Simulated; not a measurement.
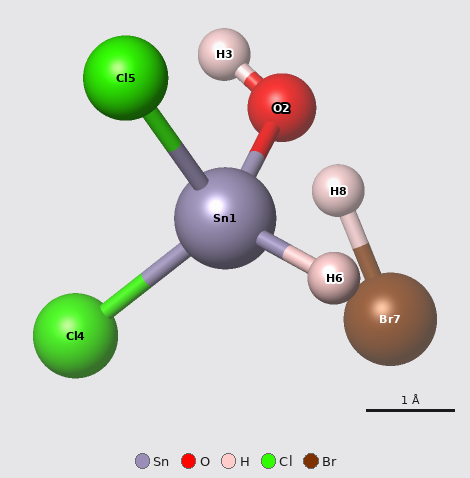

The starting structure (ball-and-stick view, seen at a tilt; atoms are numbered from 1 in the order of the input). Sticks mark near contacts. Bond lengths as drawn: Br–H 1.59 Å, Cl–Sn 2.32 to 2.34 Å, H–O 0.97 Å, H–Sn 1.69 Å and O–Sn 2.04 Å.

**Molecular dynamics of SnH$_{3}$BrCl$_{2}$O (part 1 of 4)**

System: SnH$_{3}$BrCl$_{2}$O.
Method: RKS PBE0/def2-SVP.

It belongs to a series of runs on one base structure; here: dynamics from the highest image of the converged band. Figures and captions count atoms from 1; the log counts them from 0 in places.

## The program's output
```
Engine: dft, aarch64-unknown-linux-gnu
Functional definition: PBE0
  parameter a = 0.25
  parameter kappa = 0.804
  parameter beta = 0.06672455060314922
  exchange = (1 - a)*pbe_x(kappa = kappa, mu = beta*pi^2/3) + a*exact_x
  correlation = pbe_c(beta = beta)
1337 factors; integrals over basis functions are off by at most 3.2e-4 eV
mean field evaluation 1: about -102981.3579 eV, gradient 4.5e1 eV
mean field evaluation 2: about -102972.5536 eV, gradient 8.1e1 eV
mean field evaluation 4: about -102985.2553 eV, gradient 3.7e0 eV
mean field evaluation 8: about -102985.3287 eV, gradient 1.7e-1 eV
mean field evaluation 16: about -102985.3288 eV, gradient 2.8e-5 eV
mean field -102985.32879137 eV, -3784.6410271200 hartree, gradient 2.8e-5 eV, S^2 0.000000; 0 other end points of the search recorded, 0 dependent functions left out
the calculation of the forces begins
reference -102985.32881982 eV, -3784.6410281653 hartree; 51, 51 occupied and 72, 72 virtual orbitals, 1337 factors
md step     0: t =     0.00 fs  T =   300.0 K  F+E_penalty+E_count = -102985.32879137 eV  E_kin = 0.232668 eV  conserved = -102985.09612338 eV  (27 SCF iters)
these checks for a lower state are left out or cut short: starts, cluster_reference, orbital_swaps, neighbouring_geometries, increment
1337 factors; integrals over basis functions are off by at most 3.2e-4 eV
mean field -102985.32646629 eV, -3784.6409416747 hartree, gradient 1.5e-5 eV, S^2 0.000000; 0 other end points of the search recorded, 0 dependent functions left out
the calculation of the forces begins
reference -102985.32649475 eV, -3784.6409427207 hartree; 51, 51 occupied and 72, 72 virtual orbitals, 1337 factors
md step     1: t =     0.50 fs  T =   297.1 K  F+E_penalty+E_count = -102985.32646629 eV  E_kin = 0.230399 eV  conserved = -102985.09606767 eV  (32 SCF iters)
[... from here on the SCF iterations and repeated set-up lines of each step are left out, up to the last step ...]
md step     2: t =     1.00 fs  T =   289.6 K  F+E_penalty+E_count = -102985.32047740 eV  E_kin = 0.224583 eV  conserved = -102985.09589427 eV  (32 SCF iters)
md step     3: t =     1.50 fs  T =   280.9 K  F+E_penalty+E_count = -102985.31352855 eV  E_kin = 0.217836 eV  conserved = -102985.09569267 eV  (25 SCF iters)
md step     4: t =     2.00 fs  T =   274.8 K  F+E_penalty+E_count = -102985.30870442 eV  E_kin = 0.213117 eV  conserved = -102985.09558704 eV  (24 SCF iters)
md step     5: t =     2.50 fs  T =   273.3 K  F+E_penalty+E_count = -102985.30761017 eV  E_kin = 0.211965 eV  conserved = -102985.09564540 eV  (24 SCF iters)
md step     6: t =     3.00 fs  T =   275.3 K  F+E_penalty+E_count = -102985.30935931 eV  E_kin = 0.213534 eV  conserved = -102985.09582515 eV  (24 SCF iters)
md step     7: t =     3.50 fs  T =   277.5 K  F+E_penalty+E_count = -102985.31120418 eV  E_kin = 0.215196 eV  conserved = -102985.09600833 eV  (25 SCF iters)
md step     8: t =     4.00 fs  T =   276.2 K  F+E_penalty+E_count = -102985.31030116 eV  E_kin = 0.214211 eV  conserved = -102985.09609059 eV  (25 SCF iters)
md step     9: t =     4.50 fs  T =   269.8 K  F+E_penalty+E_count = -102985.30531016 eV  E_kin = 0.209268 eV  conserved = -102985.09604192 eV  (25 SCF iters)
md step    10: t =     5.00 fs  T =   259.2 K  F+E_penalty+E_count = -102985.29690695 eV  E_kin = 0.201004 eV  conserved = -102985.09590250 eV  (25 SCF iters)
md step    11: t =     5.50 fs  T =   246.9 K  F+E_penalty+E_count = -102985.28720860 eV  E_kin = 0.191465 eV  conserved = -102985.09574407 eV  (24 SCF iters)
md step    12: t =     6.00 fs  T =   236.0 K  F+E_penalty+E_count = -102985.27867356 eV  E_kin = 0.183042 eV  conserved = -102985.09563200 eV  (24 SCF iters)
md step    13: t =     6.50 fs  T =   228.8 K  F+E_penalty+E_count = -102985.27305795 eV  E_kin = 0.177451 eV  conserved = -102985.09560680 eV  (24 SCF iters)
md step    14: t =     7.00 fs  T =   225.8 K  F+E_penalty+E_count = -102985.27076130 eV  E_kin = 0.175085 eV  conserved = -102985.09567660 eV  (25 SCF iters)
md step    15: t =     7.50 fs  T =   225.5 K  F+E_penalty+E_count = -102985.27069304 eV  E_kin = 0.174876 eV  conserved = -102985.09581661 eV  (24 SCF iters)
md step    16: t =     8.00 fs  T =   225.3 K  F+E_penalty+E_count = -102985.27067800 eV  E_kin = 0.174706 eV  conserved = -102985.09597206 eV  (25 SCF iters)
md step    17: t =     8.50 fs  T =   222.1 K  F+E_penalty+E_count = -102985.26834091 eV  E_kin = 0.172271 eV  conserved = -102985.09606977 eV  (25 SCF iters)
md step    18: t =     9.00 fs  T =   214.3 K  F+E_penalty+E_count = -102985.26225313 eV  E_kin = 0.166206 eV  conserved = -102985.09604709 eV  (25 SCF iters)
md step    19: t =     9.50 fs  T =   202.4 K  F+E_penalty+E_count = -102985.25287063 eV  E_kin = 0.156976 eV  conserved = -102985.09589443 eV  (25 SCF iters)
md step    20: t =    10.00 fs  T =   189.5 K  F+E_penalty+E_count = -102985.24262351 eV  E_kin = 0.146940 eV  conserved = -102985.09568318 eV  (24 SCF iters)
md step    21: t =    10.50 fs  T =   179.5 K  F+E_penalty+E_count = -102985.23478386 eV  E_kin = 0.139246 eV  conserved = -102985.09553831 eV  (28 SCF iters)
md step    22: t =    11.00 fs  T =   175.4 K  F+E_penalty+E_count = -102985.23157032 eV  E_kin = 0.136017 eV  conserved = -102985.09555354 eV  (24 SCF iters)
md step    23: t =    11.50 fs  T =   176.7 K  F+E_penalty+E_count = -102985.23275349 eV  E_kin = 0.137038 eV  conserved = -102985.09571590 eV  (24 SCF iters)
md step    24: t =    12.00 fs  T =   180.4 K  F+E_penalty+E_count = -102985.23584687 eV  E_kin = 0.139930 eV  conserved = -102985.09591699 eV  (25 SCF iters)
md step    25: t =    12.50 fs  T =   182.7 K  F+E_penalty+E_count = -102985.23772561 eV  E_kin = 0.141687 eV  conserved = -102985.09603841 eV  (25 SCF iters)
md step    26: t =    13.00 fs  T =   181.0 K  F+E_penalty+E_count = -102985.23643677 eV  E_kin = 0.140410 eV  conserved = -102985.09602633 eV  (25 SCF iters)
md step    27: t =    13.50 fs  T =   175.6 K  F+E_penalty+E_count = -102985.23206345 eV  E_kin = 0.136157 eV  conserved = -102985.09590624 eV  (25 SCF iters)
md step    28: t =    14.00 fs  T =   168.5 K  F+E_penalty+E_count = -102985.22639306 eV  E_kin = 0.130647 eV  conserved = -102985.09574642 eV  (25 SCF iters)
md step    29: t =    14.50 fs  T =   162.8 K  F+E_penalty+E_count = -102985.22188106 eV  E_kin = 0.126263 eV  conserved = -102985.09561767 eV  (25 SCF iters)
md step    30: t =    15.00 fs  T =   161.1 K  F+E_penalty+E_count = -102985.22053373 eV  E_kin = 0.124965 eV  conserved = -102985.09556854 eV  (25 SCF iters)
md step    31: t =    15.50 fs  T =   164.4 K  F+E_penalty+E_count = -102985.22312263 eV  E_kin = 0.127507 eV  conserved = -102985.09561607 eV  (25 SCF iters)
md step    32: t =    16.00 fs  T =   171.7 K  F+E_penalty+E_count = -102985.22890391 eV  E_kin = 0.133160 eV  conserved = -102985.09574416 eV  (25 SCF iters)
md step    33: t =    16.50 fs  T =   180.5 K  F+E_penalty+E_count = -102985.23588169 eV  E_kin = 0.139977 eV  conserved = -102985.09590515 eV  (25 SCF iters)
md step    34: t =    17.00 fs  T =   187.7 K  F+E_penalty+E_count = -102985.24157823 eV  E_kin = 0.145549 eV  conserved = -102985.09602891 eV  (32 SCF iters)
md step    35: t =    17.50 fs  T =   191.0 K  F+E_penalty+E_count = -102985.24414201 eV  E_kin = 0.148096 eV  conserved = -102985.09604615 eV  (32 SCF iters)
md step    36: t =    18.00 fs  T =   190.1 K  F+E_penalty+E_count = -102985.24339470 eV  E_kin = 0.147464 eV  conserved = -102985.09593092 eV  (32 SCF iters)
md step    37: t =    18.50 fs  T =   187.5 K  F+E_penalty+E_count = -102985.24118816 eV  E_kin = 0.145455 eV  conserved = -102985.09573349 eV  (25 SCF iters)
md step    38: t =    19.00 fs  T =   187.0 K  F+E_penalty+E_count = -102985.24058451 eV  E_kin = 0.145013 eV  conserved = -102985.09557125 eV  (25 SCF iters)
md step    39: t =    19.50 fs  T =   191.5 K  F+E_penalty+E_count = -102985.24406648 eV  E_kin = 0.148512 eV  conserved = -102985.09555422 eV  (25 SCF iters)
md step    40: t =    20.00 fs  T =   201.4 K  F+E_penalty+E_count = -102985.25189782 eV  E_kin = 0.156199 eV  conserved = -102985.09569887 eV  (25 SCF iters)
md step    41: t =    20.50 fs  T =   214.0 K  F+E_penalty+E_count = -102985.26188060 eV  E_kin = 0.165967 eV  conserved = -102985.09591409 eV  (32 SCF iters)
md step    42: t =    21.00 fs  T =   225.2 K  F+E_penalty+E_count = -102985.27070996 eV  E_kin = 0.174635 eV  conserved = -102985.09607454 eV  (32 SCF iters)
md step    43: t =    21.50 fs  T =   231.8 K  F+E_penalty+E_count = -102985.27587276 eV  E_kin = 0.179767 eV  conserved = -102985.09610602 eV  (28 SCF iters)
md step    44: t =    22.00 fs  T =   233.1 K  F+E_penalty+E_count = -102985.27681742 eV  E_kin = 0.180802 eV  conserved = -102985.09601499 eV  (33 SCF iters)
md step    45: t =    22.50 fs  T =   230.9 K  F+E_penalty+E_count = -102985.27490694 eV  E_kin = 0.179045 eV  conserved = -102985.09586234 eV  (33 SCF iters)
md step    46: t =    23.00 fs  T =   227.9 K  F+E_penalty+E_count = -102985.27250579 eV  E_kin = 0.176785 eV  conserved = -102985.09572107 eV  (32 SCF iters)
md step    47: t =    23.50 fs  T =   227.2 K  F+E_penalty+E_count = -102985.27183685 eV  E_kin = 0.176190 eV  conserved = -102985.09564664 eV  (32 SCF iters)
md step    48: t =    24.00 fs  T =   230.1 K  F+E_penalty+E_count = -102985.27408600 eV  E_kin = 0.178421 eV  conserved = -102985.09566489 eV  (25 SCF iters)
md step    49: t =    24.50 fs  T =   236.2 K  F+E_penalty+E_count = -102985.27897795 eV  E_kin = 0.183209 eV  conserved = -102985.09576902 eV  (25 SCF iters)
md step    50: t =    25.00 fs  T =   243.7 K  F+E_penalty+E_count = -102985.28488851 eV  E_kin = 0.188968 eV  conserved = -102985.09592024 eV  (32 SCF iters)
md step    51: t =    25.50 fs  T =   249.4 K  F+E_penalty+E_count = -102985.28947761 eV  E_kin = 0.193424 eV  conserved = -102985.09605372 eV  (32 SCF iters)
md step    52: t =    26.00 fs  T =   250.9 K  F+E_penalty+E_count = -102985.29072129 eV  E_kin = 0.194623 eV  conserved = -102985.09609785 eV  (32 SCF iters)
md step    53: t =    26.50 fs  T =   247.6 K  F+E_penalty+E_count = -102985.28801127 eV  E_kin = 0.191999 eV  conserved = -102985.09601211 eV  (32 SCF iters)
md step    54: t =    27.00 fs  T =   241.0 K  F+E_penalty+E_count = -102985.28274148 eV  E_kin = 0.186916 eV  conserved = -102985.09582596 eV  (32 SCF iters)
md step    55: t =    27.50 fs  T =   234.9 K  F+E_penalty+E_count = -102985.27780897 eV  E_kin = 0.182166 eV  conserved = -102985.09564282 eV  (25 SCF iters)
md step    56: t =    28.00 fs  T =   232.7 K  F+E_penalty+E_count = -102985.27601641 eV  E_kin = 0.180434 eV  conserved = -102985.09558235 eV  (25 SCF iters)
md step    57: t =    28.50 fs  T =   235.4 K  F+E_penalty+E_count = -102985.27828199 eV  E_kin = 0.182593 eV  conserved = -102985.09568901 eV  (24 SCF iters)
md step    58: t =    29.00 fs  T =   241.2 K  F+E_penalty+E_count = -102985.28297963 eV  E_kin = 0.187085 eV  conserved = -102985.09589490 eV  (25 SCF iters)
md step    59: t =    29.50 fs  T =   246.1 K  F+E_penalty+E_count = -102985.28694509 eV  E_kin = 0.190870 eV  conserved = -102985.09607466 eV  (32 SCF iters)
md step    60: t =    30.00 fs  T =   246.6 K  F+E_penalty+E_count = -102985.28736078 eV  E_kin = 0.191225 eV  conserved = -102985.09613580 eV  (32 SCF iters)
md step    61: t =    30.50 fs  T =   241.3 K  F+E_penalty+E_count = -102985.28319261 eV  E_kin = 0.187128 eV  conserved = -102985.09606508 eV  (32 SCF iters)
md step    62: t =    31.00 fs  T =   231.5 K  F+E_penalty+E_count = -102985.27545018 eV  E_kin = 0.179537 eV  conserved = -102985.09591311 eV  (28 SCF iters)
md step    63: t =    31.50 fs  T =   220.1 K  F+E_penalty+E_count = -102985.26644579 eV  E_kin = 0.170693 eV  conserved = -102985.09575290 eV  (24 SCF iters)
md step    64: t =    32.00 fs  T =   210.2 K  F+E_penalty+E_count = -102985.25866316 eV  E_kin = 0.163017 eV  conserved = -102985.09564665 eV  (24 SCF iters)
md step    65: t =    32.50 fs  T =   203.9 K  F+E_penalty+E_count = -102985.25376769 eV  E_kin = 0.158139 eV  conserved = -102985.09562866 eV  (24 SCF iters)
md step    66: t =    33.00 fs  T =   201.6 K  F+E_penalty+E_count = -102985.25204296 eV  E_kin = 0.156341 eV  conserved = -102985.09570183 eV  (24 SCF iters)
md step    67: t =    33.50 fs  T =   201.8 K  F+E_penalty+E_count = -102985.25234404 eV  E_kin = 0.156507 eV  conserved = -102985.09583723 eV  (25 SCF iters)
md step    68: t =    34.00 fs  T =   201.9 K  F+E_penalty+E_count = -102985.25257256 eV  E_kin = 0.156595 eV  conserved = -102985.09597766 eV  (25 SCF iters)
md step    69: t =    34.50 fs  T =   199.3 K  F+E_penalty+E_count = -102985.25059314 eV  E_kin = 0.154541 eV  conserved = -102985.09605209 eV  (32 SCF iters)
md step    70: t =    35.00 fs  T =   192.5 K  F+E_penalty+E_count = -102985.24533828 eV  E_kin = 0.149331 eV  conserved = -102985.09600723 eV  (32 SCF iters)
md step    71: t =    35.50 fs  T =   182.8 K  F+E_penalty+E_count = -102985.23759728 eV  E_kin = 0.141750 eV  conserved = -102985.09584763 eV  (25 SCF iters)
md step    72: t =    36.00 fs  T =   173.1 K  F+E_penalty+E_count = -102985.22988241 eV  E_kin = 0.134225 eV  conserved = -102985.09565713 eV  (24 SCF iters)
md step    73: t =    36.50 fs  T =   167.1 K  F+E_penalty+E_count = -102985.22512269 eV  E_kin = 0.129564 eV  conserved = -102985.09555850 eV  (24 SCF iters)
md step    74: t =    37.00 fs  T =   166.6 K  F+E_penalty+E_count = -102985.22481680 eV  E_kin = 0.129191 eV  conserved = -102985.09562574 eV  (24 SCF iters)
md step    75: t =    37.50 fs  T =   170.4 K  F+E_penalty+E_count = -102985.22794022 eV  E_kin = 0.132118 eV  conserved = -102985.09582200 eV  (25 SCF iters)
md step    76: t =    38.00 fs  T =   174.7 K  F+E_penalty+E_count = -102985.23149705 eV  E_kin = 0.135469 eV  conserved = -102985.09602787 eV  (32 SCF iters)
md step    77: t =    38.50 fs  T =   175.6 K  F+E_penalty+E_count = -102985.23231012 eV  E_kin = 0.136180 eV  conserved = -102985.09613050 eV  (32 SCF iters)
md step    78: t =    39.00 fs  T =   171.1 K  F+E_penalty+E_count = -102985.22874991 eV  E_kin = 0.132660 eV  conserved = -102985.09608994 eV  (32 SCF iters)
md step    79: t =    39.50 fs  T =   161.8 K  F+E_penalty+E_count = -102985.22139110 eV  E_kin = 0.125449 eV  conserved = -102985.09594223 eV  (32 SCF iters)
md step    80: t =    40.00 fs  T =   150.5 K  F+E_penalty+E_count = -102985.21250306 eV  E_kin = 0.116742 eV  conserved = -102985.09576113 eV  (32 SCF iters)
md step    81: t =    40.50 fs  T =   140.9 K  F+E_penalty+E_count = -102985.20491481 eV  E_kin = 0.109295 eV  conserved = -102985.09561945 eV  (24 SCF iters)
md step    82: t =    41.00 fs  T =   135.8 K  F+E_penalty+E_count = -102985.20085864 eV  E_kin = 0.105292 eV  conserved = -102985.09556649 eV  (24 SCF iters)
md step    83: t =    41.50 fs  T =   136.1 K  F+E_penalty+E_count = -102985.20117415 eV  E_kin = 0.105556 eV  conserved = -102985.09561819 eV  (27 SCF iters)
md step    84: t =    42.00 fs  T =   140.9 K  F+E_penalty+E_count = -102985.20504453 eV  E_kin = 0.109289 eV  conserved = -102985.09575558 eV  (24 SCF iters)
md step    85: t =    42.50 fs  T =   147.5 K  F+E_penalty+E_count = -102985.21031222 eV  E_kin = 0.114387 eV  conserved = -102985.09592559 eV  (25 SCF iters)
md step    86: t =    43.00 fs  T =   152.5 K  F+E_penalty+E_count = -102985.21433785 eV  E_kin = 0.118287 eV  conserved = -102985.09605115 eV  (32 SCF iters)
md step    87: t =    43.50 fs  T =   153.6 K  F+E_penalty+E_count = -102985.21520228 eV  E_kin = 0.119140 eV  conserved = -102985.09606236 eV  (32 SCF iters)
md step    88: t =    44.00 fs  T =   150.6 K  F+E_penalty+E_count = -102985.21277031 eV  E_kin = 0.116831 eV  conserved = -102985.09593913 eV  (32 SCF iters)
md step    89: t =    44.50 fs  T =   146.0 K  F+E_penalty+E_count = -102985.20894905 eV  E_kin = 0.113205 eV  conserved = -102985.09574451 eV  (32 SCF iters)
md step    90: t =    45.00 fs  T =   143.2 K  F+E_penalty+E_count = -102985.20669212 eV  E_kin = 0.111090 eV  conserved = -102985.09560247 eV  (25 SCF iters)
md step    91: t =    45.50 fs  T =   145.1 K  F+E_penalty+E_count = -102985.20813418 eV  E_kin = 0.112522 eV  conserved = -102985.09561205 eV  (25 SCF iters)
md step    92: t =    46.00 fs  T =   151.3 K  F+E_penalty+E_count = -102985.21312041 eV  E_kin = 0.117353 eV  conserved = -102985.09576787 eV  (25 SCF iters)
md step    93: t =    46.50 fs  T =   159.0 K  F+E_penalty+E_count = -102985.21928989 eV  E_kin = 0.123326 eV  conserved = -102985.09596408 eV  (32 SCF iters)
md step    94: t =    47.00 fs  T =   164.5 K  F+E_penalty+E_count = -102985.22364642 eV  E_kin = 0.127567 eV  conserved = -102985.09607977 eV  (32 SCF iters)
md step    95: t =    47.50 fs  T =   165.5 K  F+E_penalty+E_count = -102985.22438672 eV  E_kin = 0.128327 eV  conserved = -102985.09605925 eV  (32 SCF iters)
md step    96: t =    48.00 fs  T =   162.3 K  F+E_penalty+E_count = -102985.22178676 eV  E_kin = 0.125859 eV  conserved = -102985.09592798 eV  (32 SCF iters)
md step    97: t =    48.50 fs  T =   157.4 K  F+E_penalty+E_count = -102985.21785801 eV  E_kin = 0.122101 eV  conserved = -102985.09575738 eV  (25 SCF iters)
md step    98: t =    49.00 fs  T =   154.3 K  F+E_penalty+E_count = -102985.21525990 eV  E_kin = 0.119638 eV  conserved = -102985.09562200 eV  (25 SCF iters)
md step    99: t =    49.50 fs  T =   155.4 K  F+E_penalty+E_count = -102985.21612242 eV  E_kin = 0.120549 eV  conserved = -102985.09557312 eV  (24 SCF iters)
md step   100: t =    50.00 fs  T =   161.9 K  F+E_penalty+E_count = -102985.22121634 eV  E_kin = 0.125588 eV  conserved = -102985.09562874 eV  (24 SCF iters)
md step   101: t =    50.50 fs  T =   172.6 K  F+E_penalty+E_count = -102985.22965800 eV  E_kin = 0.133886 eV  conserved = -102985.09577159 eV  (25 SCF iters)
md step   102: t =    51.00 fs  T =   184.7 K  F+E_penalty+E_count = -102985.23919365 eV  E_kin = 0.143243 eV  conserved = -102985.09595042 eV  (32 SCF iters)
md step   103: t =    51.50 fs  T =   194.6 K  F+E_penalty+E_count = -102985.24702674 eV  E_kin = 0.150936 eV  conserved = -102985.09609036 eV  (28 SCF iters)
md step   104: t =    52.00 fs  T =   199.7 K  F+E_penalty+E_count = -102985.25100596 eV  E_kin = 0.154888 eV  conserved = -102985.09611746 eV  (32 SCF iters)
md step   105: t =    52.50 fs  T =   199.5 K  F+E_penalty+E_count = -102985.25074735 eV  E_kin = 0.154743 eV  conserved = -102985.09600395 eV  (32 SCF iters)
md step   106: t =    53.00 fs  T =   196.3 K  F+E_penalty+E_count = -102985.24801931 eV  E_kin = 0.152216 eV  conserved = -102985.09580353 eV  (32 SCF iters)
md step   107: t =    53.50 fs  T =   193.7 K  F+E_penalty+E_count = -102985.24587945 eV  E_kin = 0.150240 eV  conserved = -102985.09563914 eV  (32 SCF iters)
md step   108: t =    54.00 fs  T =   194.9 K  F+E_penalty+E_count = -102985.24681281 eV  E_kin = 0.151191 eV  conserved = -102985.09562218 eV  (25 SCF iters)
md step   109: t =    54.50 fs  T =   200.3 K  F+E_penalty+E_count = -102985.25107765 eV  E_kin = 0.155314 eV  conserved = -102985.09576382 eV  (25 SCF iters)
md step   110: t =    55.00 fs  T =   207.0 K  F+E_penalty+E_count = -102985.25654244 eV  E_kin = 0.160577 eV  conserved = -102985.09596533 eV  (32 SCF iters)
md step   111: t =    55.50 fs  T =   211.5 K  F+E_penalty+E_count = -102985.26014342 eV  E_kin = 0.164043 eV  conserved = -102985.09609994 eV  (32 SCF iters)
```

Run time: the PBE0/def2-SVP dynamics run behind this (8 atoms in its input) needed 7.3 min on 4 threads of Arm Neoverse V2, with a peak memory of 0.37 GiB. Command: `dft run input.yaml --threads 4 --pin off --max-ram 5120MiB --backend cpu --events-out ev --progress --plain --runs-dir out`. The host was shared, and the program was a development build.
